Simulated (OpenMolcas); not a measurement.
# Single-point calculation, with input and output: C₂H₆FIn (part 1 of 3)

System: C₂H₆FIn, SMILES C[CH](F)[InH2].
Method: CASSCF/ANO-RCC-VDZ, DKH2 (OpenMolcas 26.06).

The geometry comes from this level: PBE0-D4/def2-TZVP.

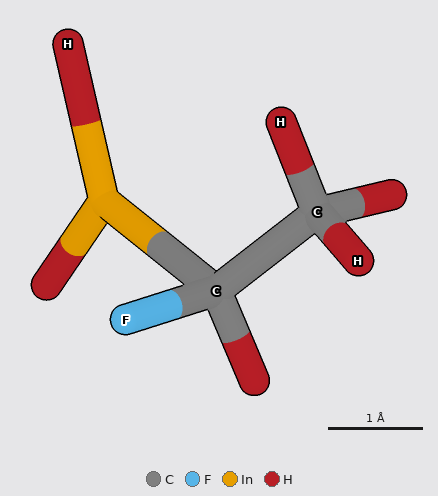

**Figure 1.** The structure as given in the input (stick view, seen at a tilt). Sticks mark near contacts. Bond lengths as drawn: C–C 1.50 Å, C–F 1.41 Å, C–H 1.09 to 1.10 Å, C–In 2.20 Å and H–In 1.73 Å.

Input:
```
&GATEWAY
  Coord
  10
  angstrom
  C       -0.140800       1.253600      -0.575200
  C        0.633800       0.180000       0.137200
  F        0.870200       0.597100       1.467800
  In      -0.385200      -1.745500       0.423800
  H        0.391300       2.210500      -0.541500
  H       -1.131900       1.397600      -0.139100
  H       -0.271900       0.979300      -1.626600
  H        1.621200       0.055100      -0.315800
  H       -2.079900      -1.696200       0.762700
  H        0.493100      -3.231500       0.406600
  Basis=ANO-RCC-MB
  Group=NoSym

&SEWARD

&RASSCF
  FileOrb=$CurrDir/step1.ScfOrb
  Spin=1
  Nactel=8 0 0
  Inactive=34
  Ras2=7
  OrbListing=Nothing
>>> COPY $Project.RunFile RUNFIL1
>>> COPY $Project.RasOrb INPORB

&GATEWAY
  Coord
  10
  angstrom
  C       -0.140800       1.253600      -0.575200
  C        0.633800       0.180000       0.137200
  F        0.870200       0.597100       1.467800
  In      -0.385200      -1.745500       0.423800
  H        0.391300       2.210500      -0.541500
  H       -1.131900       1.397600      -0.139100
  H       -0.271900       0.979300      -1.626600
  H        1.621200       0.055100      -0.315800
  H       -2.079900      -1.696200       0.762700
  H        0.493100      -3.231500       0.406600
  Basis=ANO-RCC-VDZ
  Group=NoSym

&SEWARD
>>> COPY $Project.RunFile RUNFIL2

&EXPBAS

&RASSCF
  FileOrb=$Project.ExpOrb
  Spin=1
  Nactel=8 0 0
  Inactive=34
  Ras2=7
  OrbListing=Nothing
  OrbAppear=Compact
```

Run on 1 thread of Intel Xeon @ 2.90GHz (Ice Lake), 64 GiB of memory available, shared host.

Launch command:
```bash
export MOLCAS_MEM=1860
pymolcas step2.inp > step2.log
```

Output:
```
--- Start Module: gateway ---

                                              &GATEWAY

                       available to each process: 1.9 GB of memory, 1 thread

++    Symmetry information:
      ---------------------

                    Character Table for C1

                             E
                    a        1  x, y, xy, Rz, z, xz, Ry, yz, Rx, I
--

++    Basis set information:
      ----------------------

      Basis set label: C.ANO-RCC...2S1P.

      Electronic valence basis set:
      ------------------
      Associated Effective Charge   6.000000 au
      Associated Actual Charge      6.000000 au
      Nuclear Model: Point charge

      Shell  nPrim  nBasis  Cartesian Spherical Contaminant
         s      14       2        X
         p       9       1        X

      Basis set label: F.ANO-RCC...2S1P.

      Electronic valence basis set:
      ------------------
      Associated Effective Charge   9.000000 au
      Associated Actual Charge      9.000000 au
      Nuclear Model: Point charge

      Shell  nPrim  nBasis  Cartesian Spherical Contaminant
         s      14       2        X
         p       9       1        X

      Basis set label: IN.ANO-RCC...5S4P2D.

      Electronic valence basis set:
      ------------------
      Associated Effective Charge  49.000000 au
      Associated Actual Charge     49.000000 au
      Nuclear Model: Point charge

      Shell  nPrim  nBasis  Cartesian Spherical Contaminant
         s      22       5        X
         p      19       4        X
         d      13       2                 X

      Basis set label: H.ANO-RCC...1S.

      Electronic valence basis set:
      ------------------
      Associated Effective Charge   1.000000 au
      Associated Actual Charge      1.000000 au
      Nuclear Model: Point charge

      Shell  nPrim  nBasis  Cartesian Spherical Contaminant
         s       8       1        X
--

++    Molecular structure info:
      -------------------------

                    ************************************************
                    **** Cartesian Coordinates / bohr, angstrom ****
                    ************************************************

     Center  Label                x              y              z                     x              y              z
        1      C1              -0.266073       2.368961      -1.086970             -0.140800       1.253600      -0.575200
        2      C2               1.197708       0.340151       0.259270              0.633800       0.180000       0.137200
        3      F3               1.644440       1.128355       2.773740              0.870200       0.597100       1.467800
        4      IN4             -0.727923      -3.298517       0.800866             -0.385200      -1.745500       0.423800
        5      H5               0.739450       4.177240      -1.023287              0.391300       2.210500      -0.541500
        6      H6              -2.138981       2.641081      -0.262861             -1.131900       1.397600      -0.139100
        7      H7              -0.513817       1.850609      -3.073829             -0.271900       0.979300      -1.626600
        8      H8               3.063624       0.104124      -0.596776              1.621200       0.055100      -0.315800
        9      H9              -3.930441      -3.205353       1.441294             -2.079900      -1.696200       0.762700
       10      H10              0.931824      -6.106650       0.768363              0.493100      -3.231500       0.406600

                    ***************************************
                    *    InterNuclear Distances / bohr    *
                    ***************************************

               1 C1            2 C2            3 F3            4 IN4           5 H5            6 H6
    1 C1       0.000000
    2 C2       2.840967        0.000000
    3 F3       4.482661        2.672713        0.000000
    4 IN4      5.991455        4.152262        5.396067        0.000000
    5 H5       2.070025        4.071634        4.952990        7.833751        0.000000
    6 H6       2.064216        4.086612        5.081688        6.196889        3.350133        0.000000
    7 H7       2.068253        4.039845        6.274853        6.447681        3.344938        3.341788
    8 H8       4.056681        2.066438        3.797830        5.282726        4.708924        5.797823
    9 H9       7.133911        6.345526        7.185802        3.267255        9.076603        6.347777
   10 H10      8.758607        6.472334        7.541529        3.262120       10.440565        9.328240

               7 H7            8 H8            9 H9           10 H10
    7 H7       0.000000
    8 H8       4.688719        0.000000
    9 H9       7.590943        8.001457        0.000000
   10 H10      8.953786        6.706854        5.701928        0.000000

                    *******************************************
                    *    InterNuclear Distances / angstrom    *
                    *******************************************

               1 C1            2 C2            3 F3            4 IN4           5 H5            6 H6
    1 C1       0.000000
    2 C2       1.503375        0.000000
    3 F3       2.372122        1.414339        0.000000
    4 IN4      3.170541        2.197283        2.855475        0.000000
    5 H5       1.095410        2.154616        2.621010        4.145442        0.000000
    6 H6       1.092336        2.162542        2.689114        3.279252        1.772814        0.000000
    7 H7       1.094472        2.137794        3.320509        3.411966        1.770065        1.768398
    8 H8       2.146703        1.093512        2.009725        2.795498        2.491855        3.068076
    9 H9       3.775103        3.357908        3.802562        1.728957        4.803131        3.359099
   10 H10      4.634855        3.425012        3.990805        1.726239        5.524909        4.936292

               7 H7            8 H8            9 H9           10 H10
    7 H7       0.000000
    8 H8       2.481163        0.000000
    9 H9       4.016954        4.234189        0.000000
   10 H10      4.738139        3.549114        3.017330        0.000000

                    **************************************
                    *    Valence Bond Angles / degree    *
                    **************************************
                          Atom centers                 Phi
                      2 C2       1 C1       5 H5       111.04
                      2 C2       1 C1       6 H6       111.87
                      2 C2       1 C1       7 H7       109.75
                      5 H5       1 C1       6 H6       108.26
                      5 H5       1 C1       7 H7       107.86
                      6 H6       1 C1       7 H7       107.93
                      1 C1       2 C2       3 F3       108.74
                      1 C1       2 C2       8 H8       110.52
                      3 F3       2 C2       8 H8       105.81

           ***************************************************************
           *              Valence Dihedral Angles / degree               *
           ***************************************************************
                    Atom centers                       Phi1     Phi2     Theta
           5 H5       1 C1       2 C2       8 H8        111.04   110.52   -58.87
           6 H6       1 C1       2 C2       8 H8        111.87   110.52  -179.94
           7 H7       1 C1       2 C2       8 H8        109.75   110.52    60.29
           3 F3       2 C2       1 C1       5 H5        108.74   111.04    56.87
           3 F3       2 C2       1 C1       6 H6        108.74   111.87   -64.20
           3 F3       2 C2       1 C1       7 H7        108.74   109.75   176.02
--

            Nuclear Potential Energy            340.98967079 au

--- Stop Module: gateway /rc=_RC_ALL_IS_WELL_ ---

--- Start Module: seward ---

                                              &SEWARD

                       available to each process: 1.9 GB of memory, 1 thread

               SEWARD will generate:
                  Multipole Moment integrals up to order  2
                  Kinetic Energy integrals
                  Nuclear Attraction integrals (point charge)
                  One-Electron Hamiltonian integrals
                  Velocity integrals
                  Relativistic Douglas-Kroll-Hess integrals:
                    - Parametrization         : EXP
                    - DKH order of Hamiltonian: 2
                    - DKH order of Properties : 0
                         - multipole moment operators
                         - electric potential operators
                         - contact operators
                  Orbital angular momentum around ( -0.2628  -1.9860   0.8052 )
                  Velocity quadrupole around ( -0.2628  -1.9860   0.8052 )
                  Atomic mean-field integrals
                  Two-Electron Repulsion integrals

                   Integrals are discarded if absolute value <: 1.00E-14
                   Integral cutoff threshold is set to       <: 1.00E-16

            Nuclear Potential Energy            340.98967079 au

      Basis set specifications :
      Symmetry species         a
      Basis functions           48

--- Stop Module: seward /rc=_RC_ALL_IS_WELL_ ---
--- Module seward spent 7 seconds ---

--- Start Module: rasscf ---

                                              &RASSCF

                       available to each process: 1.9 GB of memory, 1 thread

      Header of the ONEINT file:
      --------------------------

      OrdInt status: non-squared

      Cartesian coordinates in angstrom:
      -----------------------------------------------------
      No.  Label        X            Y            Z
      -----------------------------------------------------
       1   C1        -0.14080000   1.25360000  -0.57520000
       2   C2         0.63380000   0.18000000   0.13720000
       3   F3         0.87020000   0.59710000   1.46780000
       4   IN4       -0.38520000  -1.74550000   0.42380000
       5   H5         0.39130000   2.21050000  -0.54150000
       6   H6        -1.13190000   1.39760000  -0.13910000
       7   H7        -0.27190000   0.97930000  -1.62660000
       8   H8         1.62120000   0.05510000  -0.31580000
       9   H9        -2.07990000  -1.69620000   0.76270000
      10   H10        0.49310000  -3.23150000   0.40660000
      -----------------------------------------------------
      Nuclear repulsion energy =  340.98967079

++    Wave function specifications:
      -----------------------------

      Number of closed shell electrons          68
      Number of electrons in active shells       8
      Max number of holes in RAS1 space          0
      Max nr of electrons in RAS3 space          0
      Number of inactive orbitals               34
      Number of active orbitals                  7
      Number of secondary orbitals               7
      Spin quantum number                      0.0
      State symmetry                             1
--

++    Orbital specifications:
      -----------------------

      Symmetry species                           1
                                                 a
      Frozen orbitals                            0
      Inactive orbitals                         34
      Active orbitals                            7
      RAS1 orbitals                              0
      RAS2 orbitals                              7
      RAS3 orbitals                              0
      Secondary orbitals                         7
      Deleted orbitals                           0
      Number of basis functions                 48
--

++    CI expansion specifications:
      ----------------------------

      Number of CSFs                           490
      Number of spin combinations              630
      Number of determinants                  1225
      Number of root(s) required                 1
      Root chosen for geometry opt.              1
      CI root used                               1

      highest root included in the CI            1
      max. size of the explicit Hamiltonian    200
--

++    Optimization specifications:
      ----------------------------

      RASSCF algorithm: Conventional
      Maximum number of macro iterations       200
      Maximum number of SX iterations          100
      Threshold for RASSCF energy            1.000E-08
      Threshold for max MO rotation          1.000E-01
      Threshold for max BLB element          1.000E-04
      Level shift parameter                  5.000E-01
      Make Quasi-Newton update
--

      The MO-coefficients are taken from the file:
      step1.ScfOrb
      Title: SCF orbitals

      Total molecular charge    0.00

      ************************************************************************************************************************
      *                                            Wave function control section                                             *
      ************************************************************************************************************************

                                         RASSCF iterations: Energy and convergence statistics
                                         ----------------------------------------------------
```

Timing: the OpenMolcas run behind this (10 atoms in its input) needed 23 s on one thread of Intel Xeon Platinum 8375C (Ice Lake). The machine was shared with other jobs.
